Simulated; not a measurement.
# Cr: atomic calculation

- system: atomic chromium (Cr) in the configuration [Ar] 3d5 4s1 (3d: 3.5 up, 1.5 down, 4s: 0.5 up, 0.5 down).
- method: non-relativistic Kohn-Sham, SCAN, spin-polarised, spherical densities, point nucleus (the in-house radial solver)

**Input file**
```
Z 24
configuration [Ar] 3d3.5 3d1.5 4s0.5 4s0.5
relativity non-relativistic
functional scan,scan
spin polarised
nucleus point
```

Energies in input and log are in hartree, lengths in bohr.

**Log**
```
1s      1   1.0000        -215.21196517
2s      1   1.0000         -24.50561051
2p      1   3.0000         -20.77102870
3s      1   1.0000          -2.81214379
3p      1   3.0000          -1.75697279
3d      1   3.5000          -0.13970428
4s      1   0.5000          -0.15368961
1s      2   1.0000        -215.21226877
2s      2   1.0000         -24.46897509
2p      2   3.0000         -20.74410380
3s      2   1.0000          -2.72351494
3p      2   3.0000          -1.66904909
3d      2   1.5000          -0.06472004
4s      2   0.5000          -0.13684418
Etot -1044.3322540987065
Ekin 1043.4444532124548
Encl -2481.2926190819444
Eh 442.12438236055056
Exc -48.608470589767514
err 1.2514709031802482e-06
it 14
```

**Slater integrals of the outer shells (hartree)**

```tsv
integral	value
F0(3d,3d)	0.6670
F2(3d,3d)	0.2928
F4(3d,3d)	0.1794
F0(3d,4s)	0.3357
G2(3d,4s)	0.0526
F0(3d,3p)	0.7775
F2(3d,3p)	0.3528
G1(3d,3p)	0.4371
G3(3d,3p)	0.2611
F0(4s,4s)	0.2676
F0(4s,3p)	0.3495
G1(4s,3p)	0.0175
F0(3p,3p)	0.9348
F2(3p,3p)	0.4681
```

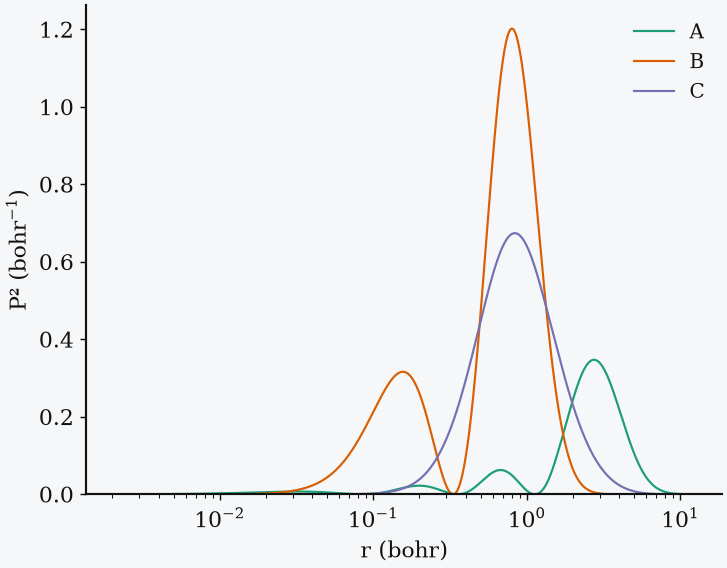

The radial probability densities P² of 3p up, 4s up and 3d up. A is 4s up; B is 3p up; C is 3d up. 3p up: outer maximum at 0.802 bohr, ⟨r⟩ = 0.968 bohr, 1 node, eigenvalue −47.8 eV; 3d up: outer maximum at 0.837 bohr, ⟨r⟩ = 1.44 bohr, 0 nodes, eigenvalue −3.80 eV; 4s up: outer maximum at 2.75 bohr, ⟨r⟩ = 3.38 bohr, 3 nodes, eigenvalue −4.18 eV.

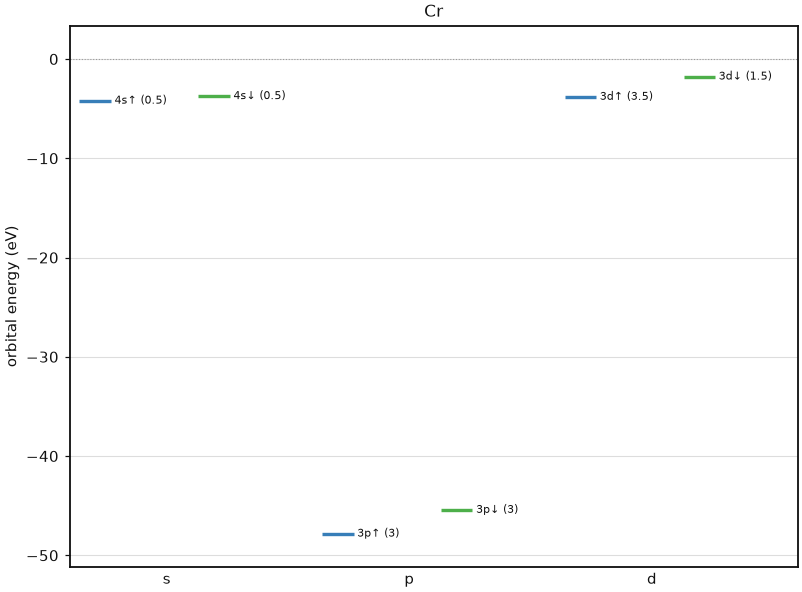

The outer levels are drawn by angular momentum (occupations in brackets, up spins at the left of each column and down spins at the right). The highest occupied level is 3d down at −1.76 eV. From the top down the occupied levels run 3d down (−1.76 eV), 4s down (−3.72 eV), 3d up (−3.80 eV), 4s up (−4.18 eV), 3p down (−45.4 eV), 3p up (−47.8 eV). The largest exchange splitting (down less up) among the shells drawn in both spins is that of 3p, 2.39 eV.

**Summary**

| quantity | value |
| --- | --- |
| outcome | converged |
| total energy | −1044.3323 hartree |
| kinetic energy | 1043.4445 hartree |
| electron–nucleus energy | −2481.2926 hartree |
| Hartree energy | 442.124382 hartree |
| exchange–correlation energy | −48.608471 hartree |
| radius at density 0.001 e/bohr³ | 4.51 bohr |
| SCF iterations | 14 |
| hardware | 1 CPU thread, shared host |

Timing: the run behind this needed 0.14 s of wall time on one thread (processor not recorded).
